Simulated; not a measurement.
# Liquid Ga at 473 K: density of states

Liquid Ga at 473 K. The cell, 126 atoms, is a snapshot of molecular dynamics with a machine-learned potential. Computed with PBE (a plane-wave cutoff of 420 eV and the Γ point alone). The curves show what each shell contributes.

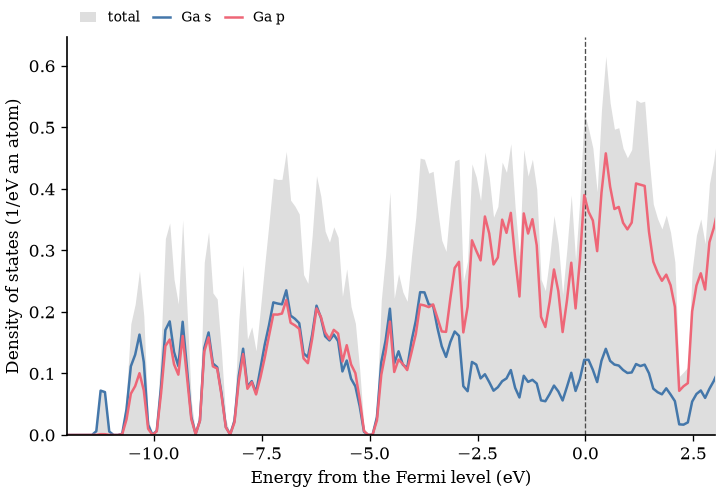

There is no gap: within half an eV of the Fermi level the cell has 0.43 states per eV and atom on average, mostly Ga p (about 75 %), then Ga s (25 %). A single cell of this size is one sample of the disorder.

The run (SCF and DOS, PBE, Ga, 126 atoms, k-mesh 1×1×1, cutoff 420 eV) took 45 s on 16 threads of Arm Neoverse V2, shared host.
